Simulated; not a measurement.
## Geometry relaxation of Sr3P2 (part 1 of 2)

- system: Sr3P2 (P-3m1, 5 atoms in the cell)
- method: DFT PBE, scalar-relativistic, plane waves, PAW, no spin polarisation

The structure was built on a prototype by a generator; it need not be a known phase. It belongs to a series of runs on one base structure; here: anti-A-type sesquioxide type (P-3m1, No. 164). Figures and captions count atoms from 1; the log counts them from 0 in places.

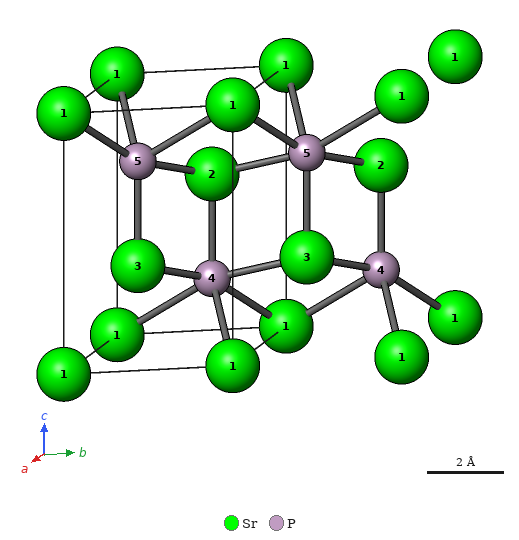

Figure 1. The input geometry (ball-and-stick view of the cell of the calculation, repeated 1 × 2 × 1, seen slightly off an axis; atoms are numbered from 1 in the order of the input).

### Input file
```yaml
crystal:
  lattice:
    - [4.5781144464, 0.0, 0.0]
    - [-2.2890572232, 3.964763412, 0.0]
    - [0.0, 0.0, 7.1228024255]
  atoms:
    - { symbol: Sr, position: [0.0, 0.0, 0.0] }
    - { symbol: Sr, position: [0.3333333333, 0.6666666667, 0.645] }
    - { symbol: Sr, position: [0.6666666667, 0.3333333333, 0.355] }
    - { symbol: P, position: [0.3333333333, 0.6666666667, 0.245] }
    - { symbol: P, position: [0.6666666667, 0.3333333333, 0.755] }
basis:
  ecutwfc: 420
kpoints:
  mp_grid: { grid: [6, 6, 4] }
hamiltonian:
  xc: pbe
scf:
  occupations: { method: gaussian, width: 0.1 }
  lower_state_search: "off"
output:
  forces: true
  stress: true
  eigenvalues: true
relax:
  adjacent_minimum: "off"
  f_tol: 0.04
  max_steps: 70
  cell: { stress_tol: 0.4 }
```

Hardware: 1 thread of Arm Neoverse V2, 112 GiB of memory available, shared host.

Run as:
```bash
dft run input.yaml --threads 1 --pin off --max-ram 2560MiB --backend cpu --events-out ev --progress --plain --runs-dir out
```

### The program's output
```
Engine: dft, aarch64-unknown-linux-gnu
Pseudopotentials: kind: paw
Pseudopotential: Sr, paw, valence charge 10, recommended cutoff 420 eV (normal), Sr.paw
Pseudopotential: P, paw, valence charge 5, recommended cutoff 420 eV (normal), P.paw
Functional definition: PBE
  parameter kappa = 0.804
  parameter beta = 0.06672455060314922
  exchange = pbe_x(kappa = kappa, mu = beta*pi^2/3)
  correlation = pbe_c(beta = beta)
Crystal: 5 atoms, lattice volume = 129.287 Å³
Basis set: ecut = 420 eV, 2501 PW (Γ), exchange–correlation on 64×64×96 points (8 copies of the dense FFT grid, shifted against one another)
Bands: 25, of which v1, the nominal top of the filled ones, is band 20 counted from 1 (19 counted from 0)
Symmetry: 12 space group operations
Space group: P-3m1 (ITA 164), of the structure as read, at distance tolerance 5.1e-5 Å
k-points: 24 of 144
Non-local potential: Sr, projectors of the file, l = 0: 3, l = 1: 2, l = 2: 2
Non-local potential: P, projectors of the file, l = 0: 2, l = 1: 2, l = 2: 2
PAW form: soft (Blöchl's): semilocal exchange-correlation on the pseudo side does not see the compensation charge
PAW one-centre angular grid: Sr, 110 points (default); XC on 64 Gauss nodes
PAW one-centre angular grid: P, 110 points (default); XC on 64 Gauss nodes
Initial density: superposition of atomic densities (neutral atoms: chi_scale 0, normalization atom), corrected by the library's trained network
Initial wavefunctions: pseudopotential atomic-orbital guess
Functional: x = pbe(κ = 0.804, μ = 0.2195149727645171), c = pbe(β = 0.06672455060314922)
SCF iter   1: F=—  HF=-12148.031705 eV  |F-HF|=—  |Δ(HF+E_count)|=         —  Δρ=1.38e-3  dr2=7.54e-3  ethr=1.77e-3  ⟨swp⟩=12.0  Hψ=4157  notcnv=0
preconditioner: auto → Resta (q_TF=auto, 2.244 Å⁻¹)  ε∞=3.1  [insulator: Δε(μ)=1.425 eV  Ē_g=13.040 eV  σ=0.100 eV  W_gap=1.00  n_scr=22 (ndim 8)  ℏωp=19.0 eV  f_vac=0.000  D(μ)=0.00/eV (n_scr^D=0)  ε∞_Penn≈3.1]
SCF iter   2: F=—  HF=-12148.028631 eV  |F-HF|=—  |Δ(HF+E_count)|=   3.07e-3  Δρ=6.73e-4  dr2=7.88e-4  ethr=1.89e-5  ⟨swp⟩=2.3  Hψ=1226  notcnv=0  defer=1
SCF iter   3: F=—  HF=-12148.028731 eV  |F-HF|=—  |Δ(HF+E_count)|=   9.97e-5  Δρ=3.44e-4  dr2=2.51e-4  ethr=1.97e-6  ⟨swp⟩=2.8  Hψ=995  notcnv=0  defer=1
SCF iter   4: F=—  HF=-12148.028846 eV  |F-HF|=—  |Δ(HF+E_count)|=   1.15e-4  Δρ=7.33e-5  dr2=1.26e-5  ethr=6.28e-7  ⟨swp⟩=2.1  Hψ=778  notcnv=0  defer=1
SCF iter   5: F=—  HF=-12148.028870 eV  |F-HF|=—  |Δ(HF+E_count)|=   2.39e-5  Δρ=1.98e-5  dr2=9.09e-7  ethr=3.16e-8  ⟨swp⟩=2.9  Hψ=1142  notcnv=0  defer=1
SCF iter   6: F=—  HF=-12148.028870 eV  |F-HF|=—  |Δ(HF+E_count)|=   3.53e-7  Δρ=6.64e-6  dr2=1.00e-7  ethr=2.50e-10  ⟨swp⟩=13.3  Hψ=3453  notcnv=0
SCF iter   7: F=-12148.028870 eV  HF=-12148.028870 eV  |F-HF|=9.68e-10  |Δ(HF+E_count)|=   3.46e-8  Δρ=1.54e-6  dr2=3.57e-9  ethr=2.50e-10  ⟨swp⟩=5.0  Hψ=2212  notcnv=0
SCF 1 converged in 7 iterations: F = -12148.028870 eV  dr2 = 3.57e-9
  greatest PAW one-centre occupation: 0.987 electrons in one spin orbital (limit 2), on the Sr atom at site 2 (counted from 0), in its partial waves of l = 0
relax step   1: F+E_penalty+E_count = -12148.02887025 eV  Δ(F+E_penalty+E_count) = +0.000e0 eV  max|allowed force component| = 1.529e0 eV/Å  Δτ_max = 0.0000 Å  P = +13.812 GPa  Ω = 129.287 Å³  (7 SCF iters, dr2 threshold 1.00e-7 eV, accepted)
Crystal: 5 atoms, lattice volume = 147.450 Å³
Basis set: ecut = 420 eV, 2869 PW (Γ), exchange–correlation on 64×64×96 points (8 copies of the dense FFT grid, shifted against one another)
Initial density: handed on by an earlier stage of this run
Initial wavefunctions: those handed on with the density
iter 1 solved again at ethr=1.26e-3 eV; its pass at ethr=3.10e-3 eV (dr2=5.03e-1 eV) is discarded
SCF iter   1: F=—  HF=-12149.253988 eV  |F-HF|=—  |Δ(HF+E_count)|=         —  Δρ=7.56e-3  dr2=4.98e-1  ethr=1.26e-3  ⟨swp⟩=1.1  Hψ=4104  notcnv=0
preconditioner: auto → Resta (q_TF=auto, 2.195 Å⁻¹)  ε∞=2.9  [insulator: Δε(μ)=1.514 eV  Ē_g=13.069 eV  σ=0.100 eV  W_gap=1.00  n_scr=22 (ndim 8)  ℏωp=17.8 eV  f_vac=0.022  D(μ)=0.00/eV (n_scr^D=0)  ε∞_Penn≈2.9]
SCF iter   2: F=—  HF=-12149.162428 eV  |F-HF|=—  |Δ(HF+E_count)|=   9.16e-2  Δρ=2.99e-3  dr2=1.71e-2  ethr=1.25e-3  ⟨swp⟩=3.5  Hψ=990  notcnv=0
SCF iter   3: F=—  HF=-12149.166445 eV  |F-HF|=—  |Δ(HF+E_count)|=   4.02e-3  Δρ=1.59e-3  dr2=4.90e-3  ethr=4.28e-5  ⟨swp⟩=2.1  Hψ=805  notcnv=0
SCF iter   4: F=—  HF=-12149.169790 eV  |F-HF|=—  |Δ(HF+E_count)|=   3.34e-3  Δρ=4.05e-4  dr2=6.84e-4  ethr=1.23e-5  ⟨swp⟩=2.1  Hψ=757  notcnv=0
SCF iter   5: F=—  HF=-12149.170050 eV  |F-HF|=—  |Δ(HF+E_count)|=   2.60e-4  Δρ=1.33e-4  dr2=3.78e-5  ethr=1.71e-6  ⟨swp⟩=2.0  Hψ=797  notcnv=0
SCF iter   6: F=—  HF=-12149.170081 eV  |F-HF|=—  |Δ(HF+E_count)|=   3.11e-5  Δρ=4.24e-5  dr2=4.32e-6  ethr=9.44e-8  ⟨swp⟩=2.0  Hψ=1007  notcnv=0
SCF iter   7: F=-12149.170082 eV  HF=-12149.170082 eV  |F-HF|=4.32e-8  |Δ(HF+E_count)|=   1.15e-6  Δρ=1.26e-5  dr2=3.44e-7  ethr=1.25e-9  ⟨swp⟩=11.1  Hψ=3680  notcnv=0
SCF 2 converged in 7 iterations: F = -12149.170082 eV  dr2 = 3.44e-7
relax step   2: F+E_penalty+E_count = -12149.17008214 eV  Δ(F+E_penalty+E_count) = -1.141e0 eV  max|allowed force component| = 1.247e-1 eV/Å  Δτ_max = 0.1473 Å  P = +3.519 GPa  Ω = 147.450 Å³  energy of the carried Pulay correction = -8.875e-4 eV  (7 SCF iters, dr2 threshold 5.00e-7 eV, accepted)
Crystal: 5 atoms, lattice volume = 156.485 Å³
Basis set: ecut = 420 eV, 3031 PW (Γ), exchange–correlation on 64×64×96 points (8 copies of the dense FFT grid, shifted against one another)
iter 1 solved again at ethr=6.18e-5 eV; its pass at ethr=3.10e-3 eV (dr2=2.47e-2 eV) is discarded
SCF iter   1: F=—  HF=-12149.304164 eV  |F-HF|=—  |Δ(HF+E_count)|=         —  Δρ=2.84e-3  dr2=2.44e-2  ethr=6.18e-5  ⟨swp⟩=3.0  Hψ=4444  notcnv=0
preconditioner: auto → Resta (q_TF=auto, 2.173 Å⁻¹)  ε∞=2.8  [insulator: Δε(μ)=1.480 eV  Ē_g=13.035 eV  σ=0.100 eV  W_gap=1.00  n_scr=22 (ndim 8)  ℏωp=17.3 eV  f_vac=0.013  D(μ)=0.00/eV (n_scr^D=0)  ε∞_Penn≈2.8]
SCF iter   2: F=—  HF=-12149.300438 eV  |F-HF|=—  |Δ(HF+E_count)|=   3.73e-3  Δρ=1.32e-3  dr2=3.17e-3  ethr=6.10e-5  ⟨swp⟩=2.0  Hψ=756  notcnv=0
SCF iter   3: F=—  HF=-12149.300829 eV  |F-HF|=—  |Δ(HF+E_count)|=   3.91e-4  Δρ=6.01e-4  dr2=7.38e-4  ethr=7.92e-6  ⟨swp⟩=2.3  Hψ=838  notcnv=0
SCF iter   4: F=—  HF=-12149.301183 eV  |F-HF|=—  |Δ(HF+E_count)|=   3.54e-4  Δρ=1.29e-4  dr2=8.96e-5  ethr=1.84e-6  ⟨swp⟩=2.6  Hψ=928  notcnv=0
SCF iter   5: F=—  HF=-12149.301218 eV  |F-HF|=—  |Δ(HF+E_count)|=   3.46e-5  Δρ=5.62e-5  dr2=8.16e-6  ethr=2.24e-7  ⟨swp⟩=2.0  Hψ=796  notcnv=0
SCF iter   6: F=—  HF=-12149.301222 eV  |F-HF|=—  |Δ(HF+E_count)|=   4.10e-6  Δρ=1.34e-5  dr2=5.66e-7  ethr=2.04e-8  ⟨swp⟩=2.5  Hψ=879  notcnv=0
SCF iter   7: F=-12149.301222 eV  HF=-12149.301222 eV  |F-HF|=1.03e-8  |Δ(HF+E_count)|=   5.72e-7  Δρ=3.31e-6  dr2=2.84e-8  ethr=1.25e-9  ⟨swp⟩=9.2  Hψ=3241  notcnv=0
SCF 3 converged in 7 iterations: F = -12149.301222 eV  dr2 = 2.84e-8
relax step   3: F+E_penalty+E_count = -12149.30122229 eV  Δ(F+E_penalty+E_count) = -1.311e-1 eV  max|allowed force component| = 3.334e-2 eV/Å  Δτ_max = 0.0471 Å  P = +0.913 GPa  Ω = 156.485 Å³  energy of the carried Pulay correction = -1.287e-3 eV  (7 SCF iters, dr2 threshold 5.00e-7 eV, accepted)
Crystal: 5 atoms, lattice volume = 159.580 Å³
Basis set: ecut = 420 eV, 3115 PW (Γ), exchange–correlation on 64×64×96 points (8 copies of the dense FFT grid, shifted against one another)
iter 1 solved again at ethr=3.00e-6 eV; its pass at ethr=3.10e-3 eV (dr2=1.20e-3 eV) is discarded
SCF iter   1: F=—  HF=-12149.311617 eV  |F-HF|=—  |Δ(HF+E_count)|=         —  Δρ=5.96e-4  dr2=1.20e-3  ethr=3.00e-6  ⟨swp⟩=3.2  Hψ=4094  notcnv=0
preconditioner: auto → Resta (q_TF=auto, 2.166 Å⁻¹)  ε∞=2.7  [insulator: Δε(μ)=1.461 eV  Ē_g=13.028 eV  σ=0.100 eV  W_gap=1.00  n_scr=22 (ndim 8)  ℏωp=17.1 eV  f_vac=0.008  D(μ)=0.00/eV (n_scr^D=0)  ε∞_Penn≈2.7]
SCF iter   2: F=—  HF=-12149.311495 eV  |F-HF|=—  |Δ(HF+E_count)|=   1.22e-4  Δρ=3.04e-4  dr2=2.72e-4  ethr=3.00e-6  ⟨swp⟩=2.0  Hψ=765  notcnv=0
SCF iter   3: F=—  HF=-12149.311562 eV  |F-HF|=—  |Δ(HF+E_count)|=   6.72e-5  Δρ=1.18e-4  dr2=5.03e-5  ethr=6.79e-7  ⟨swp⟩=2.1  Hψ=777  notcnv=0
SCF iter   4: F=—  HF=-12149.311581 eV  |F-HF|=—  |Δ(HF+E_count)|=   1.92e-5  Δρ=3.00e-5  dr2=5.36e-6  ethr=1.26e-7  ⟨swp⟩=2.8  Hψ=996  notcnv=0
SCF iter   5: F=—  HF=-12149.311582 eV  |F-HF|=—  |Δ(HF+E_count)|=   1.02e-6  Δρ=1.38e-5  dr2=6.09e-7  ethr=1.34e-8  ⟨swp⟩=2.1  Hψ=802  notcnv=0
SCF iter   6: F=-12149.311582 eV  HF=-12149.311582 eV  |F-HF|=3.96e-8  |Δ(HF+E_count)|=   2.75e-7  Δρ=3.78e-6  dr2=3.64e-8  ethr=1.25e-9  ⟨swp⟩=8.2  Hψ=3087  notcnv=0
SCF 4 converged in 6 iterations: F = -12149.311582 eV  dr2 = 3.64e-8
relax step   4: F+E_penalty+E_count = -12149.31158249 eV  Δ(F+E_penalty+E_count) = -1.036e-2 eV  max|allowed force component| = 5.268e-3 eV/Å  Δτ_max = 0.0025 Å  P = +0.064 GPa  Ω = 159.580 Å³  energy of the carried Pulay correction = -1.419e-3 eV  (6 SCF iters, dr2 threshold 5.00e-7 eV, accepted)
Basis set: ecut = 420 eV, 3115 PW (Γ), exchange–correlation on 72×72×108 points (8 copies of the dense FFT grid, shifted against one another)
Initial wavefunctions: pseudopotential atomic-orbital guess (no wavefunctions were taken with the density)
iter 1 solved again at ethr=2.46e-7 eV; its pass at ethr=3.10e-3 eV (dr2=9.85e-5 eV) is discarded
SCF iter   1: F=—  HF=-12149.317228 eV  |F-HF|=—  |Δ(HF+E_count)|=         —  Δρ=1.57e-4  dr2=4.39e-6  ethr=2.46e-7  ⟨swp⟩=5.1  Hψ=6333  notcnv=0
preconditioner: auto → Resta (q_TF=auto, 2.166 Å⁻¹)  ε∞=2.7  [insulator: Δε(μ)=1.458 eV  Ē_g=13.029 eV  σ=0.100 eV  W_gap=1.00  n_scr=22 (ndim 8)  ℏωp=17.1 eV  f_vac=0.005  D(μ)=0.00/eV (n_scr^D=0)  ε∞_Penn≈2.7]
SCF iter   2: F=—  HF=-12149.317277 eV  |F-HF|=—  |Δ(HF+E_count)|=   4.91e-5  Δρ=8.28e-5  dr2=1.15e-6  ethr=1.10e-8  ⟨swp⟩=2.2  Hψ=862  notcnv=0
SCF iter   3: F=—  HF=-12149.317289 eV  |F-HF|=—  |Δ(HF+E_count)|=   1.14e-5  Δρ=4.49e-6  dr2=3.44e-8  ethr=2.89e-9  ⟨swp⟩=3.0  Hψ=1134  notcnv=0
SCF iter   4: F=-12149.317289 eV  HF=-12149.317289 eV  |F-HF|=1.64e-9  |Δ(HF+E_count)|=   2.26e-8  Δρ=1.15e-6  dr2=2.18e-9  ethr=8.00e-12  ⟨swp⟩=11.3  Hψ=3367  notcnv=0
SCF 5 converged in 4 iterations: F = -12149.317289 eV  dr2 = 2.18e-9
relax step   5: F+E_penalty+E_count = -12149.31728856 eV  Δ(F+E_penalty+E_count) = -5.706e-3 eV  max|allowed force component| = 5.017e-3 eV/Å  Δτ_max = 0.0000 Å  P = +0.123 GPa  Ω = 159.580 Å³  stress off target by 1.91e-1 GPa  SCF on the basis re-selected at this cell (its energy is not comparable with the rows above)  (4 SCF iters)
```

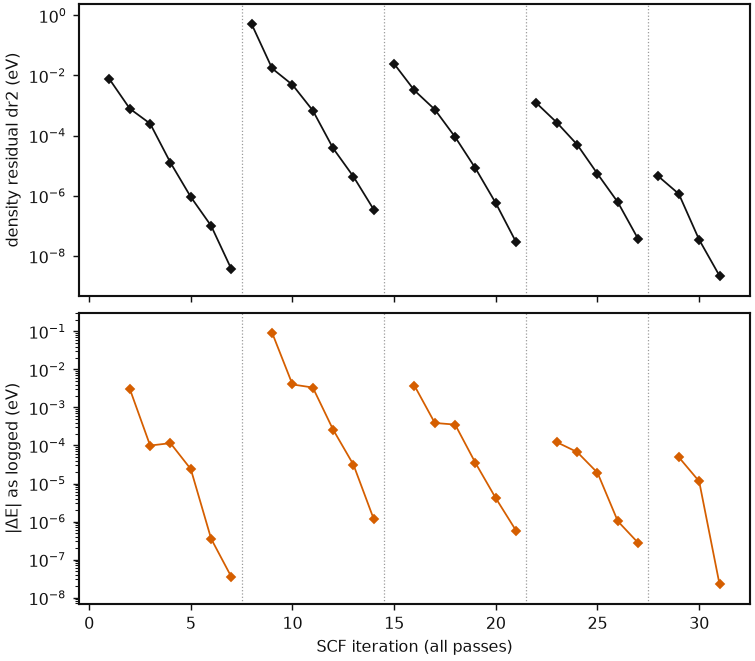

Figure 2. Convergence of the self-consistent field: density residual dr2 and size of the energy change against the SCF iteration. The dotted lines part the SCF passes of the relaxation: geometry steps, rejected trials and re-solves on a re-selected basis. The 5 passes take 4 to 7 iterations each, 31 in all.

The PBE cell relaxation behind this (5 atoms in its input) took 27 s of wall time on one thread of Arm Neoverse V2. The machine was shared, and the program was a development build.
